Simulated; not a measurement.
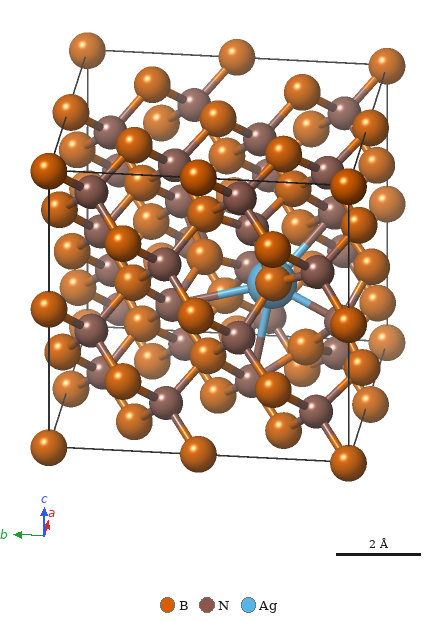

Fig. 1: The structure as given in the input (ball-and-stick view of the cell of the calculation, seen at an oblique angle). An atom can appear more than once, as a periodic image.

# Single-point calculation, with input and output: AgB32N32 (part 1 of 2)

The run: single-point calculation of AgB32N32 (defect cell, 65 atoms in the cell). Method and program: DFT, HSE06, PAW, plane waves (unnamed code).

Input
```yaml
crystal:
  lattice:
    - [7.211591, 0.000000, 0.000000]
    - [0.000000, 7.211591, 0.000000]
    - [0.000000, 0.000000, 7.211591]
  atoms:
    - { symbol: B, position: [0.996659, 0.000069, 0.997680] }
    - { symbol: B, position: [0.997537, 0.999752, 0.498437] }
    - { symbol: B, position: [0.995999, 0.500831, 0.002202] }
    - { symbol: B, position: [0.996207, 0.510052, 0.501573] }
    - { symbol: B, position: [0.497456, 0.990710, 0.992380] }
    - { symbol: B, position: [0.501861, 0.987366, 0.488482] }
    - { symbol: B, position: [0.498620, 0.499654, 0.996508] }
    - { symbol: B, position: [0.545607, 0.550961, 0.474141], spin: 0.091 }
    - { symbol: B, position: [0.239731, 0.247896, 0.995898] }
    - { symbol: B, position: [0.199034, 0.276386, 0.546055], spin: 0.091 }
    - { symbol: B, position: [0.248602, 0.747162, 0.995960] }
    - { symbol: B, position: [0.249905, 0.752799, 0.498228] }
    - { symbol: B, position: [0.749986, 0.251107, 0.996705] }
    - { symbol: B, position: [0.762016, 0.260658, 0.501772] }
    - { symbol: B, position: [0.749371, 0.751538, 0.996290] }
    - { symbol: B, position: [0.758105, 0.756614, 0.497421] }
    - { symbol: B, position: [0.240154, 0.985174, 0.238558] }
    - { symbol: B, position: [0.247326, 0.996898, 0.749247] }
    - { symbol: B, position: [0.248094, 0.501242, 0.248563], spin: 0.091 }
    - { symbol: B, position: [0.239459, 0.508851, 0.764359] }
    - { symbol: B, position: [0.752553, 0.999960, 0.247224] }
    - { symbol: B, position: [0.747690, 0.001946, 0.747462] }
    - { symbol: B, position: [0.764142, 0.510322, 0.240617] }
    - { symbol: B, position: [0.749402, 0.502519, 0.752457] }
    - { symbol: B, position: [0.997030, 0.251147, 0.249721] }
    - { symbol: B, position: [0.993291, 0.252199, 0.757902] }
    - { symbol: B, position: [0.002361, 0.753509, 0.248506] }
    - { symbol: B, position: [0.998138, 0.753070, 0.749089] }
    - { symbol: B, position: [0.474448, 0.203901, 0.198297], spin: 0.091 }
    - { symbol: B, position: [0.489423, 0.247877, 0.761888] }
    - { symbol: B, position: [0.501582, 0.753027, 0.239502] }
    - { symbol: B, position: [0.498538, 0.752308, 0.749806] }
    - { symbol: N, position: [0.119932, 0.123858, 0.123729] }
    - { symbol: N, position: [0.112698, 0.118169, 0.632011] }
    - { symbol: N, position: [0.124851, 0.625397, 0.124707] }
    - { symbol: N, position: [0.124129, 0.630493, 0.626001] }
    - { symbol: N, position: [0.632431, 0.118714, 0.112430] }
    - { symbol: N, position: [0.623563, 0.126511, 0.623351] }
    - { symbol: N, position: [0.626307, 0.626100, 0.119640] }
    - { symbol: N, position: [0.631741, 0.637756, 0.632148] }
    - { symbol: N, position: [0.368119, 0.370171, 0.112338], spin: 0.091 }
    - { symbol: N, position: [0.339180, 0.365205, 0.675171], spin: 0.091 }
    - { symbol: N, position: [0.372382, 0.866290, 0.112836] }
    - { symbol: N, position: [0.374488, 0.875443, 0.622267] }
    - { symbol: N, position: [0.875914, 0.376606, 0.122320] }
    - { symbol: N, position: [0.878401, 0.379492, 0.632900] }
    - { symbol: N, position: [0.875822, 0.875859, 0.122560] }
    - { symbol: N, position: [0.875216, 0.878992, 0.624212] }
    - { symbol: N, position: [0.385217, 0.074833, 0.336420], spin: 0.091 }
    - { symbol: N, position: [0.370986, 0.116994, 0.878356] }
    - { symbol: N, position: [0.379408, 0.637502, 0.367799], spin: 0.091 }
    - { symbol: N, position: [0.373589, 0.627837, 0.875673] }
    - { symbol: N, position: [0.874917, 0.127603, 0.374387] }
    - { symbol: N, position: [0.871278, 0.125511, 0.874723] }
    - { symbol: N, position: [0.883517, 0.637218, 0.372426] }
    - { symbol: N, position: [0.874429, 0.627476, 0.875430] }
    - { symbol: N, position: [0.112635, 0.382446, 0.379772], spin: 0.091 }
    - { symbol: N, position: [0.113272, 0.377649, 0.883370] }
    - { symbol: N, position: [0.122474, 0.874560, 0.373397] }
    - { symbol: N, position: [0.122888, 0.874314, 0.874260] }
    - { symbol: N, position: [0.675183, 0.412599, 0.385821], spin: 0.091 }
    - { symbol: N, position: [0.622899, 0.375714, 0.874792] }
    - { symbol: N, position: [0.633005, 0.871696, 0.370525] }
    - { symbol: N, position: [0.624450, 0.874827, 0.871117] }
    - { symbol: Ag, position: [0.437882, 0.311412, 0.436566], spin: 0.091 }
  symmetry: { detect: false }
kpoints:
  mp_grid: { grid: [1, 1, 1], shift: [0.25, 0.25, 0.25] }
hamiltonian:
  xc: hse06
magnetization:
  spin_polarized: true
scf:
  occupations: { method: fermi_dirac, width: 0.01 }
output:
  forces: true
  eigenvalues: true
  populations: true
  eigenstates: { kpoints: [[0.25, 0.25, 0.25]], e_range: [-6.0, 6.0], localisation: true }
```

Run as:
```bash
dft run in.yaml --threads 4 --pin off --max-ram 42750MiB --runs-dir r --events-out ev --progress --plain --backend cuda --devices 0, --max-vram 37GiB
```

What the program printed
```
Pseudopotentials: kind: paw
Functional definition: HSE06
  parameter a = 0.25
  parameter omega = 0.11/bohr
  exchange = pbe_x - a*pbe_x_sr(omega) + a*exact_x_sr(omega)
  correlation = pbe_c
Crystal: 65 atoms, lattice volume = 375.054 Å³
Basis set: ecut = 420 eV, 7249 PW (Γ), exchange–correlation on 100×100×100 points (8 copies of the dense FFT grid, shifted against one another)
Bands: 204, of which v1, the nominal top of the filled ones, is band 138 counted from 1 (137 counted from 0)
Symmetry: 1 space group operations
k-points: 1
Non-local potential: B, projectors of the file, l = 0: 2, l = 1: 2, l = 2: 1
Non-local potential: N, projectors of the file, l = 0: 2, l = 1: 2, l = 2: 1
Non-local potential: Ag, projectors of the file, l = 0: 3, l = 1: 2, l = 2: 2, l = 3: 1
PAW form: soft (Blöchl's): semilocal exchange-correlation on the pseudo side does not see the compensation charge
PAW frozen core: B, regenerated for the run's functional, and the local potential with it (the file was generated under x = pbe(κ = 0.804, μ = 0.2195149727645171), c = pbe(β = 0.06672455060314922))
PAW frozen core: N, regenerated for the run's functional, and the local potential with it (the file was generated under x = pbe(κ = 0.804, μ = 0.2195149727645171), c = pbe(β = 0.06672455060314922))
PAW frozen core: Ag, regenerated for the run's functional, and the local potential with it (the file was generated under x = pbe(κ = 0.804, μ = 0.2195149727645171), c = pbe(β = 0.06672455060314922))
PAW one-centre angular grid: B, 110 points (default); XC on 64 Gauss nodes
PAW one-centre angular grid: N, 110 points (default); XC on 64 Gauss nodes
PAW one-centre angular grid: Ag, 590 points (default); XC on 96 Gauss nodes
Initial density: superposition of atomic densities (chi_scale 0.1, normalization cell, long waves kept (reshape's long-wave potential 0.40 eV rms))
Starting moments: Σ|m| = 1.001 μB on 11 of 65 sites
Initial wavefunctions: pseudopotential atomic-orbital guess
Functional: x = pbe(κ = 0.804, μ = 0.2195149727645171), c = pbe(β = 0.06672455060314922), warm-up for x = pbe(κ = 0.804, μ = 0.2195149727645171) + 0.25 (exact − pbe) at short range (hse, ω = 0.20786987370883472 Å⁻¹), c = pbe(β = 0.06672455060314922); HSE06 as pw.x's `hse` composes it (authors' and Libxc's form: `xc: wpbeh`)
iter 1 solved again at ethr=2.77e-2 eV; its pass at ethr=1.00e-1 eV (dr2=7.62e1 eV) is discarded
SCF iter   1: F=—  HF=-24945.626156 eV  |F-HF|=—  |Δ(HF+E_count)|=         —  Δρ=7.68e-2 (↑7.63e-2 ↓7.68e-2)  dr2=7.62e1  dr2_m=6.81e-2  M=0.986 μB ∫|m|=1.005 μB  β_m=0.30  ethr=2.77e-2  ⟨swp⟩=2.0  Hψ=2282  notcnv=0
preconditioner: auto → none  [insulator: Δε(μ)=0.099 eV  Ē_g=18.170 eV  σ=0.010 eV  W_gap=0.99  n_scr=92 (ndim 8)  ℏωp=31.3 eV  f_vac=0.000  D(μ)=1.36/eV (n_scr^D=0)]
SCF iter   2: F=—  HF=-24924.500906 eV  |F-HF|=—  |Δ(HF+E_count)|=    2.11e1  Δρ=3.94e-2 (↑3.91e-2 ↓3.94e-2)  dr2=1.57e1  dr2_m=3.30e-2  M=1.000 μB ∫|m|=1.023 μB  β_m=0.30  ethr=2.77e-2  ⟨swp⟩=4.5  Hψ=933  notcnv=0
SCF iter   3: F=—  HF=-24920.824365 eV  |F-HF|=—  |Δ(HF+E_count)|=    3.68e0  Δρ=2.01e-2 (↑1.98e-2 ↓2.01e-2)  dr2=3.01e0  dr2_m=1.78e-2  M=1.000 μB ∫|m|=1.032 μB  β_m=0.30  ethr=5.70e-3  ⟨swp⟩=3.0  Hψ=865  notcnv=0
SCF iter   4: F=—  HF=-24920.345388 eV  |F-HF|=—  |Δ(HF+E_count)|=   4.79e-1  Δρ=8.65e-3 (↑8.65e-3 ↓8.51e-3)  dr2=4.93e-1  dr2_m=1.01e-2  M=1.000 μB ∫|m|=1.043 μB  β_m=0.30  ethr=1.09e-3  ⟨swp⟩=5.5  Hψ=943  notcnv=0  defer=8
iter 5 solved again at ethr=8.26e-6 eV; its pass at ethr=1.79e-4 eV (dr2=2.27e-2 eV) is discarded
SCF iter   5: F=—  HF=-24920.326312 eV  |F-HF|=—  |Δ(HF+E_count)|=   1.91e-2  Δρ=2.26e-3 (↑2.11e-3 ↓2.26e-3)  dr2=2.32e-2  dr2_m=6.06e-3  M=1.000 μB ∫|m|=1.054 μB  β_m=0.30  ethr=8.26e-6  ⟨swp⟩=7.0  Hψ=1932  notcnv=0  defer=4
SCF iter   6: F=—  HF=-24920.329632 eV  |F-HF|=—  |Δ(HF+E_count)|=   3.32e-3  Δρ=1.55e-3 (↑1.55e-3 ↓1.52e-3)  dr2=7.88e-3  dr2_m=3.70e-3  M=1.000 μB ∫|m|=1.064 μB  β_m=0.30  ethr=8.26e-6  ⟨swp⟩=7.0  Hψ=1007  notcnv=0  defer=4
SCF iter   7: F=—  HF=-24920.333240 eV  |F-HF|=—  |Δ(HF+E_count)|=   3.61e-3  Δρ=8.92e-4 (↑8.92e-4 ↓8.59e-4)  dr2=1.39e-3  dr2_m=2.22e-3  M=1.000 μB ∫|m|=1.073 μB  β_m=0.30  ethr=2.86e-6  ⟨swp⟩=7.5  Hψ=1037  notcnv=0  defer=2
Mixer restart at iter 7: flushing history
spin-set hold released at iteration 7 (site moments contracting): the magnetisation degrees of freedom join the quasi-Newton model from the next iteration; the mixer history was flushed
SCF iter   8: F=—  HF=-24920.334770 eV  |F-HF|=—  |Δ(HF+E_count)|=   1.53e-3  Δρ=6.89e-4 (↑6.89e-4 ↓6.63e-4)  dr2=5.26e-4  dr2_m=1.37e-3  M=1.000 μB ∫|m|=1.080 μB  β_m=0.45  ethr=5.07e-7  ⟨swp⟩=6.0  Hψ=790  notcnv=0  defer=1
SCF iter   9: F=—  HF=-24920.336178 eV  |F-HF|=—  |Δ(HF+E_count)|=   1.41e-3  Δρ=4.53e-4 (↑4.53e-4 ↓4.43e-4)  dr2=4.50e-4  dr2_m=6.15e-4  M=1.000 μB ∫|m|=1.089 μB  β_m=0.61  ethr=1.91e-7  ⟨swp⟩=5.0  Hψ=1066  notcnv=0
SCF iter  10: F=—  HF=-24920.337277 eV  |F-HF|=—  |Δ(HF+E_count)|=   1.10e-3  Δρ=1.16e-4 (↑1.16e-4 ↓7.16e-5)  dr2=2.31e-4  dr2_m=1.41e-5  M=1.000 μB ∫|m|=1.107 μB  β_m=0.51  ethr=1.64e-7  ⟨swp⟩=5.0  Hψ=1140  notcnv=0  defer=2
SCF iter  11: F=—  HF=-24920.337248 eV  |F-HF|=—  |Δ(HF+E_count)|=   2.96e-5  Δρ=6.45e-5 (↑6.45e-5 ↓6.04e-5)  dr2=4.20e-5  dr2_m=8.65e-6  M=1.000 μB ∫|m|=1.108 μB  β_m=0.51  ethr=8.41e-8  ⟨swp⟩=3.0  Hψ=751  notcnv=0
SCF iter  12: F=-24920.337247 eV  HF=-24920.337250 eV  |F-HF|=3.47e-6  |Δ(HF+E_count)|=   2.39e-6  Δρ=3.55e-5 (↑2.25e-5 ↓3.55e-5)  dr2=6.44e-6  dr2_m=2.02e-6  M=1.000 μB ∫|m|=1.108 μB  ethr=1.53e-8  ⟨swp⟩=3.0  Hψ=726  notcnv=0
SCF 1 stopped early in 12 iterations: F = -24920.337247 eV  dr2 = 6.44e-6
  greatest PAW one-centre occupation: 1.000 electrons in one spin orbital (limit 2), on the Ag atom at site 64 (counted from 0), in its partial waves of l = 0
Initial density: handed on by an earlier stage of this run
Starting moments: Σ|m| = 1.001 μB on 11 of 65 sites; this step starts from the density that it was given
Initial wavefunctions: those handed on with the density
Functional: x = pbe(κ = 0.804, μ = 0.2195149727645171) + 0.25 (exact − pbe) at short range (hse, ω = 0.20786987370883472 Å⁻¹), c = pbe(β = 0.06672455060314922); HSE06 as pw.x's `hse` composes it (authors' and Libxc's form: `xc: wpbeh`)
Exchange kernel: α = 0.2500, screened, ω = 0.2079 Å⁻¹, Wigner–Seitz truncation, v(0) = 710.6192 eV·Å³, q-mesh 1×1×1, nearest image of the exchange supercell L = 7.21 Å, pair-density grid 36×36×36, without the augmentation charges, whose exchange is taken in its separable form (sized by the pseudopotential files, 50×50×50 at the most)
Frozen-core exchange: fock
SCF iter   1: F=—  HF=-24929.295498 eV  |F-HF|=—  |Δ(HF+E_count)|=         —  Δρ=4.82e-3 (↑4.73e-3 ↓4.82e-3)  dr2=2.05e-1  dr2_m=3.86e-4  M=1.000 μB ∫|m|=1.140 μB  β_m=0.30  ethr=2.34e-8  ⟨swp⟩=12.0  Hψ=2836  notcnv=0
preconditioner: auto → none  [insulator: Δε(μ)=1.113 eV  Ē_g=20.084 eV  σ=0.010 eV  W_gap=1.00  n_scr=92 (ndim 8)  ℏωp=31.3 eV  f_vac=0.000  D(μ)=0.00/eV (n_scr^D=0)]
SCF iter   2: F=—  HF=-24929.320969 eV  |F-HF|=—  |Δ(HF+E_count)|=   2.55e-2  Δρ=3.42e-3 (↑3.37e-3 ↓3.42e-3)  dr2=8.00e-2  dr2_m=3.93e-4  M=1.000 μB ∫|m|=1.151 μB  β_m=0.47  ethr=2.34e-8  ⟨swp⟩=6.0  Hψ=1941  notcnv=0
SCF iter   3: F=—  HF=-24929.287020 eV  |F-HF|=—  |Δ(HF+E_count)|=   3.39e-2  Δρ=1.08e-3 (↑1.08e-3 ↓1.02e-3)  dr2=7.15e-3  dr2_m=1.50e-4  M=1.000 μB ∫|m|=1.161 μB  β_m=0.50  ethr=2.34e-8  ⟨swp⟩=6.0  Hψ=1883  notcnv=0
SCF iter   4: F=—  HF=-24929.284686 eV  |F-HF|=—  |Δ(HF+E_count)|=   2.33e-3  Δρ=3.76e-4 (↑3.76e-4 ↓3.70e-4)  dr2=7.84e-4  dr2_m=4.85e-5  M=1.000 μB ∫|m|=1.163 μB  β_m=0.55  ethr=2.34e-8  ⟨swp⟩=5.5  Hψ=1587  notcnv=0
SCF iter   5: F=—  HF=-24929.284547 eV  |F-HF|=—  |Δ(HF+E_count)|=   1.39e-4  Δρ=1.24e-4 (↑1.10e-4 ↓1.24e-4)  dr2=1.74e-4  dr2_m=1.16e-5  M=1.000 μB ∫|m|=1.165 μB  β_m=0.52  ethr=2.34e-8  ⟨swp⟩=5.0  Hψ=1203  notcnv=0
SCF iter   6: F=-24929.284484 eV  HF=-24929.284495 eV  |F-HF|=1.12e-5  |Δ(HF+E_count)|=   5.12e-5  Δρ=5.93e-5 (↑5.93e-5 ↓5.54e-5)  dr2=2.31e-5  dr2_m=5.69e-6  M=1.000 μB ∫|m|=1.166 μB  ethr=2.34e-8  ⟨swp⟩=5.0  Hψ=843  notcnv=0
SCF 2 stopped early in 6 iterations: F = -24929.284484 eV  dr2 = 2.31e-5
  Residual-converged pass: ⟨swp⟩=3.5  Hψ=952  notcnv=0  max |occ|·‖R‖ = 5.1e-6 eV (tolerance 6.7e-6 eV)  dr2=2.31e-5  dr2_m=5.70e-6  dr2_onsite=1.49e-6  max |Δocc| = 0.0e0
  greatest PAW one-centre occupation: 1.001 electrons in one spin orbital (limit 2), on the Ag atom at site 64 (counted from 0), in its partial waves of l = 0
hybrid outer 1: dexx = +8.019e-2 eV, tail = 1.17e-4 eV
SCF iter   1: F=—  HF=-24929.283211 eV  |F-HF|=—  |Δ(HF+E_count)|=         —  Δρ=2.48e-5 (↑2.46e-5 ↓2.48e-5)  dr2=1.12e-5  dr2_m=8.29e-7  M=1.000 μB ∫|m|=1.166 μB  β_m=0.30  ethr=2.13e-7  ⟨swp⟩=6.5  Hψ=999  notcnv=0
preconditioner: auto → none  [insulator: Δε(μ)=1.168 eV  Ē_g=20.074 eV  σ=0.010 eV  W_gap=1.00  n_scr=92 (ndim 8)  ℏωp=31.3 eV  f_vac=0.000  D(μ)=0.00/eV (n_scr^D=0)]
SCF iter   2: F=—  HF=-24929.283210 eV  |F-HF|=—  |Δ(HF+E_count)|=   3.49e-7  Δρ=1.76e-5 (↑1.76e-5 ↓1.65e-5)  dr2=1.05e-6  dr2_m=6.48e-7  M=1.000 μB ∫|m|=1.166 μB  β_m=0.34  ethr=3.93e-9  ⟨swp⟩=5.5  Hψ=817  notcnv=0
SCF iter   3: F=—  HF=-24929.283211 eV  |F-HF|=—  |Δ(HF+E_count)|=   7.13e-7  Δρ=1.42e-5 (↑1.42e-5 ↓1.08e-5)  dr2=5.75e-7  dr2_m=4.18e-7  M=1.000 μB ∫|m|=1.167 μB  β_m=0.54  ethr=3.42e-10  ⟨swp⟩=6.5  Hψ=1010  notcnv=0
SCF iter   4: F=—  HF=-24929.283211 eV  |F-HF|=—  |Δ(HF+E_count)|=   3.01e-7  Δρ=8.15e-6 (↑6.33e-6 ↓8.15e-6)  dr2=4.08e-7  dr2_m=1.21e-7  M=1.000 μB ∫|m|=1.167 μB  β_m=0.54  ethr=1.91e-10  ⟨swp⟩=6.0  Hψ=941  notcnv=0
SCF iter   5: F=—  HF=-24929.283211 eV  |F-HF|=—  |Δ(HF+E_count)|=   8.43e-8  Δρ=4.11e-6 (↑4.11e-6 ↓3.36e-6)  dr2=1.11e-7  dr2_m=3.14e-8  M=1.000 μB ∫|m|=1.167 μB  β_m=0.48  ethr=1.46e-10  ⟨swp⟩=7.0  Hψ=808  notcnv=0
SCF iter   6: F=—  HF=-24929.283211 eV  |F-HF|=—  |Δ(HF+E_count)|=   1.39e-8  Δρ=1.58e-6 (↑1.58e-6 ↓1.09e-6)  dr2=1.08e-8  dr2_m=4.54e-9  M=1.000 μB ∫|m|=1.167 μB  β_m=0.53  ethr=3.85e-11  ⟨swp⟩=6.5  Hψ=1069  notcnv=0  defer=3
SCF iter   7: F=—  HF=-24929.283211 eV  |F-HF|=—  |Δ(HF+E_count)|=   2.96e-9  Δρ=5.80e-7 (↑5.80e-7 ↓5.27e-7)  dr2=1.15e-9  dr2_m=5.85e-10  M=1.000 μB ∫|m|=1.167 μB  β_m=0.62  ethr=8.26e-12 (applied; sched 3.54e-12)  ⟨swp⟩=7.5  Hψ=854  notcnv=0  defer=1
SCF iter   8: F=—  HF=-24929.283211 eV  |F-HF|=—  |Δ(HF+E_count)|=  6.77e-10  Δρ=2.72e-7 (↑2.72e-7 ↓2.17e-7)  dr2=4.97e-10  dr2_m=1.25e-10  M=1.000 μB ∫|m|=1.167 μB  β_m=0.58  ethr=6.55e-12 (applied; sched 1.00e-12)  ⟨swp⟩=3.5  Hψ=687  notcnv=0
SCF iter   9: F=-24929.283211 eV  HF=-24929.283211 eV  |F-HF|=4.37e-11  |Δ(HF+E_count)|=  6.55e-11  Δρ=1.08e-7 (↑1.08e-7 ↓8.52e-8)  dr2=7.52e-11  dr2_m=1.99e-11  M=1.000 μB ∫|m|=1.167 μB  ethr=6.59e-12 (applied; sched 1.00e-12)  ⟨swp⟩=5.0  Hψ=694  notcnv=0
SCF 3 converged in 9 iterations: F = -24929.283211 eV  dr2 = 7.52e-11
  Residual-converged pass: ⟨swp⟩=3.0  Hψ=705  notcnv=0  max |occ|·‖R‖ = 2.5e-7 eV (tolerance 2.7e-7 eV)  dr2=7.95e-11  dr2_m=2.16e-11  dr2_onsite=6.45e-12  max |Δocc| = 0.0e0
```

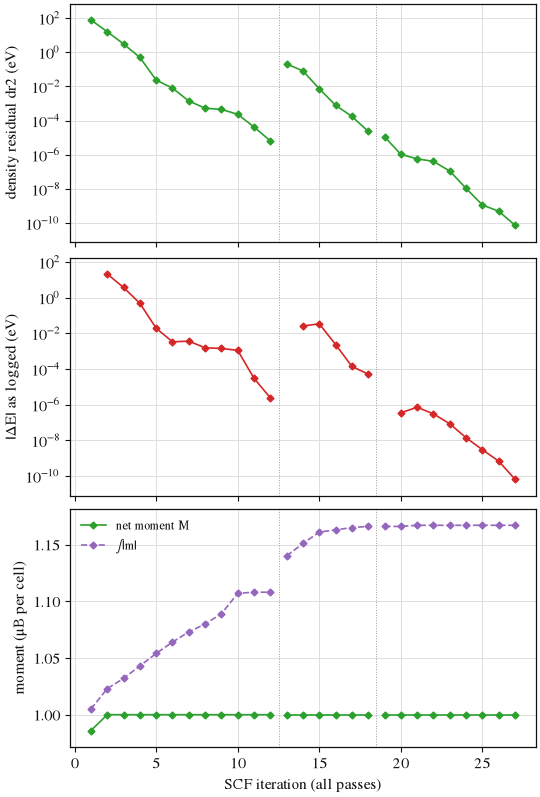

Fig. 2: Convergence of the self-consistent field: density residual dr2, size of the energy change and magnetic moment against the SCF iteration. The run starts with a semilocal functional; after that each stretch between dotted lines is one SCF of the hybrid functional between two exact rebuilds of the exchange operator by the outer loop. Early passes are stopped at a loose threshold. The passes take 12, 6 and 9 iterations. The net moment stays at 1.0 μB per cell.

Run time: the HSE06 single point behind this (65 atoms in its input) took 20 s (wall time) on one NVIDIA H100 GPU, with 4 threads of AMD EPYC 7R13. The host was shared, so the time is rough. The unnamed code was a development build.
